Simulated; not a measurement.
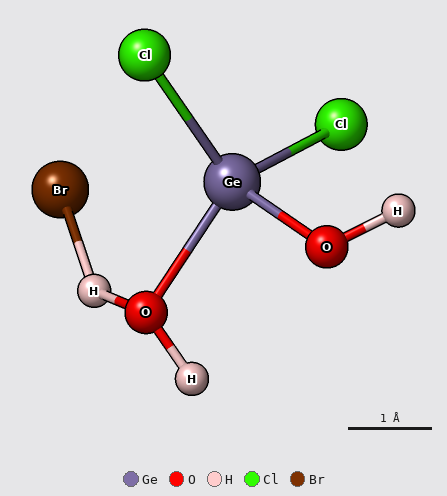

**Figure 1.** The starting structure (ball-and-stick view, seen at a tilt). Sticks mark near contacts.

# GeH3BrCl2O2: molecular dynamics (part 1 of 4)

The run: molecular dynamics of GeH3BrCl2O2. Method and program: RKS PBE/def2-SVP.

It belongs to a series of runs on one base structure; here: dynamics from the highest image of the converged band.

The input
```yaml
crystal:
  periodic: [false, false, false]
  atoms:
    - { symbol: Ge, position_ang: [0.078066, 0.020428, 0.091919] }
    - { symbol: O, position_ang: [0.322077, 0.058746, 1.975737] }
    - { symbol: H, position_ang: [-0.465202, -0.28387, 2.454671] }
    - { symbol: Cl, position_ang: [1.942969, -0.458781, -0.854741] }
    - { symbol: Cl, position_ang: [-1.250089, 1.283228, -1.07185] }
    - { symbol: O, position_ang: [-0.894301, -1.472962, 0.26513] }
    - { symbol: H, position_ang: [-1.476465, -1.587232, -0.510898] }
    - { symbol: Br, position_ang: [1.19668, 2.570499, 1.15061] }
    - { symbol: H, position_ang: [0.668968, 1.222241, 2.044123] }
basis:
  gaussian: { orbitals: def2-SVP }
hamiltonian:
  xc: pbe
md:
  timestep: 0.5
  n_steps: 200
  ensemble: nve
  temperature: 300.0
  initial_velocities: maxwell_boltzmann
  seed: 3810
```

Run as:
```bash
dft run input.yaml --threads 4 --pin off --max-ram 5120MiB --backend cpu --events-out ev --progress --plain --runs-dir out
```

Output
```
Engine: dft, aarch64-unknown-linux-gnu
Functional definition: PBE
  parameter kappa = 0.804
  parameter beta = 0.06672455060314922
  exchange = pbe_x(kappa = kappa, mu = beta*pi^2/3)
  correlation = pbe_c(beta = beta)
1546 factors; their error is unknown
mean field evaluation 1: about -155686.5019 eV, gradient 7.5e1 eV
mean field evaluation 2: about -155580.2175 eV, gradient 2.1e2 eV
mean field evaluation 4: about -155695.3329 eV, gradient 1.9e1 eV
mean field evaluation 8: about -155696.0365 eV, gradient 2.3e-1 eV
mean field evaluation 16: about -155695.9187 eV, gradient 8.7e-4 eV
mean field -155695.91865052 eV, -5721.7194759226 hartree, gradient 6.2e-5 eV, S^2 0.000000; 0 other end points of the search recorded, 0 dependent functions left out
the calculation of the forces begins
reference -155695.91868415 eV, -5721.7194771585 hartree; 60, 60 occupied and 83, 83 virtual orbitals, 1546 factors
md step     0: t =     0.00 fs  T =   300.0 K  F+E_penalty+E_count = -155695.91865052 eV  E_kin = 0.271446 eV  conserved = -155695.64720452 eV  (29 SCF iters)
these checks for a lower state are left out or cut short: starts, cluster_reference, orbital_swaps, neighbouring_geometries, increment
1546 factors; their error is unknown
mean field -155695.91418259 eV, -5721.7193117292 hartree, gradient 9.0e-6 eV, S^2 0.000000; 0 other end points of the search recorded, 0 dependent functions left out
the calculation of the forces begins
reference -155695.91421614 eV, -5721.7193129619 hartree; 60, 60 occupied and 83, 83 virtual orbitals, 1546 factors
md step     1: t =     0.50 fs  T =   295.2 K  F+E_penalty+E_count = -155695.91418259 eV  E_kin = 0.267079 eV  conserved = -155695.64710322 eV  (31 SCF iters)
[... from here on the SCF iterations and repeated set-up lines of each step are left out, up to the last step ...]
md step     2: t =     1.00 fs  T =   282.7 K  F+E_penalty+E_count = -155695.90258472 eV  E_kin = 0.255809 eV  conserved = -155695.64677544 eV  (31 SCF iters)
md step     3: t =     1.50 fs  T =   268.1 K  F+E_penalty+E_count = -155695.88897278 eV  E_kin = 0.242597 eV  conserved = -155695.64637604 eV  (30 SCF iters)
md step     4: t =     2.00 fs  T =   257.9 K  F+E_penalty+E_count = -155695.87945854 eV  E_kin = 0.233317 eV  conserved = -155695.64614187 eV  (31 SCF iters)
md step     5: t =     2.50 fs  T =   255.7 K  F+E_penalty+E_count = -155695.87760373 eV  E_kin = 0.231378 eV  conserved = -155695.64622546 eV  (31 SCF iters)
md step     6: t =     3.00 fs  T =   260.4 K  F+E_penalty+E_count = -155695.88218341 eV  E_kin = 0.235616 eV  conserved = -155695.64656694 eV  (31 SCF iters)
md step     7: t =     3.50 fs  T =   266.5 K  F+E_penalty+E_count = -155695.88805051 eV  E_kin = 0.241103 eV  conserved = -155695.64694758 eV  (31 SCF iters)
md step     8: t =     4.00 fs  T =   267.7 K  F+E_penalty+E_count = -155695.88938205 eV  E_kin = 0.242225 eV  conserved = -155695.64715718 eV  (31 SCF iters)
md step     9: t =     4.50 fs  T =   260.6 K  F+E_penalty+E_count = -155695.88287566 eV  E_kin = 0.235757 eV  conserved = -155695.64711856 eV  (31 SCF iters)
md step    10: t =     5.00 fs  T =   245.5 K  F+E_penalty+E_count = -155695.86903442 eV  E_kin = 0.222149 eV  conserved = -155695.64688516 eV  (31 SCF iters)
md step    11: t =     5.50 fs  T =   226.4 K  F+E_penalty+E_count = -155695.85143380 eV  E_kin = 0.204858 eV  conserved = -155695.64657550 eV  (30 SCF iters)
md step    12: t =     6.00 fs  T =   208.5 K  F+E_penalty+E_count = -155695.83492775 eV  E_kin = 0.188623 eV  conserved = -155695.64630449 eV  (31 SCF iters)
md step    13: t =     6.50 fs  T =   196.3 K  F+E_penalty+E_count = -155695.82381002 eV  E_kin = 0.177656 eV  conserved = -155695.64615452 eV  (31 SCF iters)
md step    14: t =     7.00 fs  T =   192.6 K  F+E_penalty+E_count = -155695.82047518 eV  E_kin = 0.174311 eV  conserved = -155695.64616464 eV  (31 SCF iters)
md step    15: t =     7.50 fs  T =   197.2 K  F+E_penalty+E_count = -155695.82477154 eV  E_kin = 0.178441 eV  conserved = -155695.64633077 eV  (31 SCF iters)
md step    16: t =     8.00 fs  T =   207.2 K  F+E_penalty+E_count = -155695.83407197 eV  E_kin = 0.187467 eV  conserved = -155695.64660514 eV  (30 SCF iters)
md step    17: t =     8.50 fs  T =   217.9 K  F+E_penalty+E_count = -155695.84407139 eV  E_kin = 0.197174 eV  conserved = -155695.64689708 eV  (31 SCF iters)
md step    18: t =     9.00 fs  T =   224.6 K  F+E_penalty+E_count = -155695.85026920 eV  E_kin = 0.203186 eV  conserved = -155695.64708355 eV  (30 SCF iters)
md step    19: t =     9.50 fs  T =   224.2 K  F+E_penalty+E_count = -155695.84988341 eV  E_kin = 0.202827 eV  conserved = -155695.64705622 eV  (30 SCF iters)
md step    20: t =    10.00 fs  T =   217.4 K  F+E_penalty+E_count = -155695.84347586 eV  E_kin = 0.196684 eV  conserved = -155695.64679177 eV  (31 SCF iters)
md step    21: t =    10.50 fs  T =   208.6 K  F+E_penalty+E_count = -155695.83519852 eV  E_kin = 0.188786 eV  conserved = -155695.64641210 eV  (31 SCF iters)
md step    22: t =    11.00 fs  T =   204.1 K  F+E_penalty+E_count = -155695.83085656 eV  E_kin = 0.184708 eV  conserved = -155695.64614898 eV  (30 SCF iters)
md step    23: t =    11.50 fs  T =   208.0 K  F+E_penalty+E_count = -155695.83441797 eV  E_kin = 0.188229 eV  conserved = -155695.64618917 eV  (31 SCF iters)
md step    24: t =    12.00 fs  T =   219.6 K  F+E_penalty+E_count = -155695.84526223 eV  E_kin = 0.198743 eV  conserved = -155695.64651971 eV  (31 SCF iters)
md step    25: t =    12.50 fs  T =   233.7 K  F+E_penalty+E_count = -155695.85837271 eV  E_kin = 0.211436 eV  conserved = -155695.64693641 eV  (31 SCF iters)
md step    26: t =    13.00 fs  T =   243.3 K  F+E_penalty+E_count = -155695.86735144 eV  E_kin = 0.220144 eV  conserved = -155695.64720698 eV  (30 SCF iters)
md step    27: t =    13.50 fs  T =   243.9 K  F+E_penalty+E_count = -155695.86792320 eV  E_kin = 0.220702 eV  conserved = -155695.64722148 eV  (30 SCF iters)
md step    28: t =    14.00 fs  T =   235.1 K  F+E_penalty+E_count = -155695.85970229 eV  E_kin = 0.212686 eV  conserved = -155695.64701588 eV  (30 SCF iters)
md step    29: t =    14.50 fs  T =   220.0 K  F+E_penalty+E_count = -155695.84575483 eV  E_kin = 0.199048 eV  conserved = -155695.64670653 eV  (30 SCF iters)
md step    30: t =    15.00 fs  T =   203.8 K  F+E_penalty+E_count = -155695.83085978 eV  E_kin = 0.184444 eV  conserved = -155695.64641555 eV  (31 SCF iters)
md step    31: t =    15.50 fs  T =   191.6 K  F+E_penalty+E_count = -155695.81958834 eV  E_kin = 0.173357 eV  conserved = -155695.64623090 eV  (31 SCF iters)
md step    32: t =    16.00 fs  T =   186.4 K  F+E_penalty+E_count = -155695.81487053 eV  E_kin = 0.168673 eV  conserved = -155695.64619711 eV  (31 SCF iters)
md step    33: t =    16.50 fs  T =   188.9 K  F+E_penalty+E_count = -155695.81726000 eV  E_kin = 0.170946 eV  conserved = -155695.64631408 eV  (31 SCF iters)
md step    34: t =    17.00 fs  T =   197.1 K  F+E_penalty+E_count = -155695.82490786 eV  E_kin = 0.178363 eV  conserved = -155695.64654522 eV  (30 SCF iters)
md step    35: t =    17.50 fs  T =   207.1 K  F+E_penalty+E_count = -155695.83418370 eV  E_kin = 0.187368 eV  conserved = -155695.64681578 eV  (31 SCF iters)
md step    36: t =    18.00 fs  T =   214.3 K  F+E_penalty+E_count = -155695.84090034 eV  E_kin = 0.193878 eV  conserved = -155695.64702270 eV  (29 SCF iters)
md step    37: t =    18.50 fs  T =   215.4 K  F+E_penalty+E_count = -155695.84195610 eV  E_kin = 0.194894 eV  conserved = -155695.64706195 eV  (30 SCF iters)
md step    38: t =    19.00 fs  T =   210.0 K  F+E_penalty+E_count = -155695.83691862 eV  E_kin = 0.190035 eV  conserved = -155695.64688376 eV  (30 SCF iters)
md step    39: t =    19.50 fs  T =   201.3 K  F+E_penalty+E_count = -155695.82870204 eV  E_kin = 0.182149 eV  conserved = -155695.64655296 eV  (29 SCF iters)
md step    40: t =    20.00 fs  T =   194.8 K  F+E_penalty+E_count = -155695.82247910 eV  E_kin = 0.176224 eV  conserved = -155695.64625484 eV  (31 SCF iters)
md step    41: t =    20.50 fs  T =   195.2 K  F+E_penalty+E_count = -155695.82283235 eV  E_kin = 0.176637 eV  conserved = -155695.64619534 eV  (31 SCF iters)
md step    42: t =    21.00 fs  T =   203.6 K  F+E_penalty+E_count = -155695.83068246 eV  E_kin = 0.184238 eV  conserved = -155695.64644404 eV  (31 SCF iters)
md step    43: t =    21.50 fs  T =   216.0 K  F+E_penalty+E_count = -155695.84227777 eV  E_kin = 0.195411 eV  conserved = -155695.64686644 eV  (31 SCF iters)
md step    44: t =    22.00 fs  T =   225.4 K  F+E_penalty+E_count = -155695.85119351 eV  E_kin = 0.203969 eV  conserved = -155695.64722477 eV  (31 SCF iters)
md step    45: t =    22.50 fs  T =   226.1 K  F+E_penalty+E_count = -155695.85189452 eV  E_kin = 0.204550 eV  conserved = -155695.64734404 eV  (31 SCF iters)
md step    46: t =    23.00 fs  T =   215.8 K  F+E_penalty+E_count = -155695.84244173 eV  E_kin = 0.195247 eV  conserved = -155695.64719514 eV  (30 SCF iters)
md step    47: t =    23.50 fs  T =   196.9 K  F+E_penalty+E_count = -155695.82504064 eV  E_kin = 0.178174 eV  conserved = -155695.64686628 eV  (30 SCF iters)
md step    48: t =    24.00 fs  T =   174.9 K  F+E_penalty+E_count = -155695.80475444 eV  E_kin = 0.158263 eV  conserved = -155695.64649139 eV  (30 SCF iters)
md step    49: t =    24.50 fs  T =   156.1 K  F+E_penalty+E_count = -155695.78743041 eV  E_kin = 0.141236 eV  conserved = -155695.64619462 eV  (30 SCF iters)
md step    50: t =    25.00 fs  T =   145.5 K  F+E_penalty+E_count = -155695.77772800 eV  E_kin = 0.131667 eV  conserved = -155695.64606098 eV  (30 SCF iters)
md step    51: t =    25.50 fs  T =   145.5 K  F+E_penalty+E_count = -155695.77774443 eV  E_kin = 0.131618 eV  conserved = -155695.64612625 eV  (30 SCF iters)
md step    52: t =    26.00 fs  T =   154.8 K  F+E_penalty+E_count = -155695.78645156 eV  E_kin = 0.140082 eV  conserved = -155695.64636989 eV  (29 SCF iters)
md step    53: t =    26.50 fs  T =   169.4 K  F+E_penalty+E_count = -155695.80003580 eV  E_kin = 0.153318 eV  conserved = -155695.64671801 eV  (29 SCF iters)
md step    54: t =    27.00 fs  T =   183.5 K  F+E_penalty+E_count = -155695.81309758 eV  E_kin = 0.166043 eV  conserved = -155695.64705492 eV  (30 SCF iters)
md step    55: t =    27.50 fs  T =   191.5 K  F+E_penalty+E_count = -155695.82049030 eV  E_kin = 0.173238 eV  conserved = -155695.64725213 eV  (29 SCF iters)
md step    56: t =    28.00 fs  T =   190.2 K  F+E_penalty+E_count = -155695.81931190 eV  E_kin = 0.172095 eV  conserved = -155695.64721668 eV  (30 SCF iters)
md step    57: t =    28.50 fs  T =   180.5 K  F+E_penalty+E_count = -155695.81027644 eV  E_kin = 0.163325 eV  conserved = -155695.64695159 eV  (31 SCF iters)
md step    58: t =    29.00 fs  T =   166.9 K  F+E_penalty+E_count = -155695.79757701 eV  E_kin = 0.150990 eV  conserved = -155695.64658708 eV  (30 SCF iters)
md step    59: t =    29.50 fs  T =   155.3 K  F+E_penalty+E_count = -155695.78683034 eV  E_kin = 0.140499 eV  conserved = -155695.64633182 eV  (31 SCF iters)
md step    60: t =    30.00 fs  T =   149.9 K  F+E_penalty+E_count = -155695.78192455 eV  E_kin = 0.135590 eV  conserved = -155695.64633500 eV  (31 SCF iters)
md step    61: t =    30.50 fs  T =   150.6 K  F+E_penalty+E_count = -155695.78280797 eV  E_kin = 0.136239 eV  conserved = -155695.64656855 eV  (31 SCF iters)
md step    62: t =    31.00 fs  T =   153.7 K  F+E_penalty+E_count = -155695.78590923 eV  E_kin = 0.139058 eV  conserved = -155695.64685145 eV  (30 SCF iters)
md step    63: t =    31.50 fs  T =   154.5 K  F+E_penalty+E_count = -155695.78682271 eV  E_kin = 0.139826 eV  conserved = -155695.64699686 eV  (29 SCF iters)
md step    64: t =    32.00 fs  T =   150.5 K  F+E_penalty+E_count = -155695.78314589 eV  E_kin = 0.136212 eV  conserved = -155695.64693389 eV  (30 SCF iters)
md step    65: t =    32.50 fs  T =   142.5 K  F+E_penalty+E_count = -155695.77564940 eV  E_kin = 0.128934 eV  conserved = -155695.64671560 eV  (30 SCF iters)
md step    66: t =    33.00 fs  T =   133.8 K  F+E_penalty+E_count = -155695.76755198 eV  E_kin = 0.121096 eV  conserved = -155695.64645628 eV  (31 SCF iters)
md step    67: t =    33.50 fs  T =   128.8 K  F+E_penalty+E_count = -155695.76280254 eV  E_kin = 0.116539 eV  conserved = -155695.64626362 eV  (31 SCF iters)
md step    68: t =    34.00 fs  T =   130.6 K  F+E_penalty+E_count = -155695.76438529 eV  E_kin = 0.118181 eV  conserved = -155695.64620456 eV  (31 SCF iters)
md step    69: t =    34.50 fs  T =   140.3 K  F+E_penalty+E_count = -155695.77321838 eV  E_kin = 0.126917 eV  conserved = -155695.64630150 eV  (29 SCF iters)
md step    70: t =    35.00 fs  T =   156.1 K  F+E_penalty+E_count = -155695.78778875 eV  E_kin = 0.141256 eV  conserved = -155695.64653274 eV  (29 SCF iters)
md step    71: t =    35.50 fs  T =   174.2 K  F+E_penalty+E_count = -155695.80449149 eV  E_kin = 0.157651 eV  conserved = -155695.64684095 eV  (30 SCF iters)
md step    72: t =    36.00 fs  T =   189.5 K  F+E_penalty+E_count = -155695.81856905 eV  E_kin = 0.171431 eV  conserved = -155695.64713792 eV  (30 SCF iters)
md step    73: t =    36.50 fs  T =   197.0 K  F+E_penalty+E_count = -155695.82553835 eV  E_kin = 0.178221 eV  conserved = -155695.64731721 eV  (29 SCF iters)
md step    74: t =    37.00 fs  T =   194.1 K  F+E_penalty+E_count = -155695.82287478 eV  E_kin = 0.175593 eV  conserved = -155695.64728134 eV  (30 SCF iters)
md step    75: t =    37.50 fs  T =   181.8 K  F+E_penalty+E_count = -155695.81147319 eV  E_kin = 0.164478 eV  conserved = -155695.64699473 eV  (29 SCF iters)
md step    76: t =    38.00 fs  T =   165.3 K  F+E_penalty+E_count = -155695.79607071 eV  E_kin = 0.149528 eV  conserved = -155695.64654311 eV  (30 SCF iters)
md step    77: t =    38.50 fs  T =   152.2 K  F+E_penalty+E_count = -155695.78380707 eV  E_kin = 0.137671 eV  conserved = -155695.64613581 eV  (30 SCF iters)
md step    78: t =    39.00 fs  T =   149.2 K  F+E_penalty+E_count = -155695.78099214 eV  E_kin = 0.134994 eV  conserved = -155695.64599769 eV  (29 SCF iters)
md step    79: t =    39.50 fs  T =   158.7 K  F+E_penalty+E_count = -155695.78975262 eV  E_kin = 0.143550 eV  conserved = -155695.64620217 eV  (31 SCF iters)
md step    80: t =    40.00 fs  T =   177.2 K  F+E_penalty+E_count = -155695.80696133 eV  E_kin = 0.160352 eV  conserved = -155695.64660936 eV  (31 SCF iters)
md step    81: t =    40.50 fs  T =   198.2 K  F+E_penalty+E_count = -155695.82630970 eV  E_kin = 0.179327 eV  conserved = -155695.64698296 eV  (30 SCF iters)
md step    82: t =    41.00 fs  T =   215.2 K  F+E_penalty+E_count = -155695.84186272 eV  E_kin = 0.194704 eV  conserved = -155695.64715890 eV  (29 SCF iters)
md step    83: t =    41.50 fs  T =   224.9 K  F+E_penalty+E_count = -155695.85063060 eV  E_kin = 0.203517 eV  conserved = -155695.64711313 eV  (29 SCF iters)
md step    84: t =    42.00 fs  T =   227.8 K  F+E_penalty+E_count = -155695.85304170 eV  E_kin = 0.206116 eV  conserved = -155695.64692551 eV  (30 SCF iters)
md step    85: t =    42.50 fs  T =   226.7 K  F+E_penalty+E_count = -155695.85180560 eV  E_kin = 0.205102 eV  conserved = -155695.64670368 eV  (30 SCF iters)
md step    86: t =    43.00 fs  T =   225.2 K  F+E_penalty+E_count = -155695.85025655 eV  E_kin = 0.203722 eV  conserved = -155695.64653488 eV  (30 SCF iters)
md step    87: t =    43.50 fs  T =   226.0 K  F+E_penalty+E_count = -155695.85096378 eV  E_kin = 0.204496 eV  conserved = -155695.64646731 eV  (30 SCF iters)
md step    88: t =    44.00 fs  T =   230.4 K  F+E_penalty+E_count = -155695.85493959 eV  E_kin = 0.208429 eV  conserved = -155695.64651028 eV  (32 SCF iters)
md step    89: t =    44.50 fs  T =   237.4 K  F+E_penalty+E_count = -155695.86148054 eV  E_kin = 0.214841 eV  conserved = -155695.64663921 eV  (32 SCF iters)
md step    90: t =    45.00 fs  T =   245.1 K  F+E_penalty+E_count = -155695.86857132 eV  E_kin = 0.221770 eV  conserved = -155695.64680107 eV  (32 SCF iters)
md step    91: t =    45.50 fs  T =   250.7 K  F+E_penalty+E_count = -155695.87375063 eV  E_kin = 0.226828 eV  conserved = -155695.64692252 eV  (30 SCF iters)
md step    92: t =    46.00 fs  T =   252.4 K  F+E_penalty+E_count = -155695.87528501 eV  E_kin = 0.228359 eV  conserved = -155695.64692602 eV  (31 SCF iters)
md step    93: t =    46.50 fs  T =   250.4 K  F+E_penalty+E_count = -155695.87334410 eV  E_kin = 0.226576 eV  conserved = -155695.64676827 eV  (31 SCF iters)
md step    94: t =    47.00 fs  T =   247.7 K  F+E_penalty+E_count = -155695.87058367 eV  E_kin = 0.224093 eV  conserved = -155695.64649018 eV  (29 SCF iters)
md step    95: t =    47.50 fs  T =   248.9 K  F+E_penalty+E_count = -155695.87140303 eV  E_kin = 0.225164 eV  conserved = -155695.64623853 eV  (29 SCF iters)
md step    96: t =    48.00 fs  T =   258.0 K  F+E_penalty+E_count = -155695.87965722 eV  E_kin = 0.233461 eV  conserved = -155695.64619627 eV  (30 SCF iters)
md step    97: t =    48.50 fs  T =   275.7 K  F+E_penalty+E_count = -155695.89593353 eV  E_kin = 0.249494 eV  conserved = -155695.64643980 eV  (30 SCF iters)
md step    98: t =    49.00 fs  T =   298.0 K  F+E_penalty+E_count = -155695.91646676 eV  E_kin = 0.269611 eV  conserved = -155695.64685577 eV  (30 SCF iters)
md step    99: t =    49.50 fs  T =   317.9 K  F+E_penalty+E_count = -155695.93483588 eV  E_kin = 0.287613 eV  conserved = -155695.64722338 eV  (30 SCF iters)
md step   100: t =    50.00 fs  T =   329.2 K  F+E_penalty+E_count = -155695.94528327 eV  E_kin = 0.297911 eV  conserved = -155695.64737205 eV  (29 SCF iters)
md step   101: t =    50.50 fs  T =   329.4 K  F+E_penalty+E_count = -155695.94535314 eV  E_kin = 0.298085 eV  conserved = -155695.64726823 eV  (30 SCF iters)
md step   102: t =    51.00 fs  T =   320.0 K  F+E_penalty+E_count = -155695.93651063 eV  E_kin = 0.289522 eV  conserved = -155695.64698905 eV  (29 SCF iters)
md step   103: t =    51.50 fs  T =   305.4 K  F+E_penalty+E_count = -155695.92302889 eV  E_kin = 0.276376 eV  conserved = -155695.64665240 eV  (29 SCF iters)
md step   104: t =    52.00 fs  T =   291.5 K  F+E_penalty+E_count = -155695.91016302 eV  E_kin = 0.263797 eV  conserved = -155695.64636581 eV  (30 SCF iters)
md step   105: t =    52.50 fs  T =   283.2 K  F+E_penalty+E_count = -155695.90243002 eV  E_kin = 0.256226 eV  conserved = -155695.64620436 eV  (29 SCF iters)
md step   106: t =    53.00 fs  T =   283.1 K  F+E_penalty+E_count = -155695.90238281 eV  E_kin = 0.256177 eV  conserved = -155695.64620558 eV  (29 SCF iters)
md step   107: t =    53.50 fs  T =   291.4 K  F+E_penalty+E_count = -155695.91000864 eV  E_kin = 0.263644 eV  conserved = -155695.64636510 eV  (30 SCF iters)
md step   108: t =    54.00 fs  T =   305.2 K  F+E_penalty+E_count = -155695.92281959 eV  E_kin = 0.276186 eV  conserved = -155695.64663395 eV  (32 SCF iters)
md step   109: t =    54.50 fs  T =   320.2 K  F+E_penalty+E_count = -155695.93666045 eV  E_kin = 0.289738 eV  conserved = -155695.64692278 eV  (31 SCF iters)
```

Time and hardware: the PBE/def2-SVP dynamics run behind this (9 atoms in its input) took 5.9 min of wall time on 4 threads of Arm Neoverse V2, with a peak memory of 0.22 GiB. The host was shared, so the time is rough. The program was a development build.
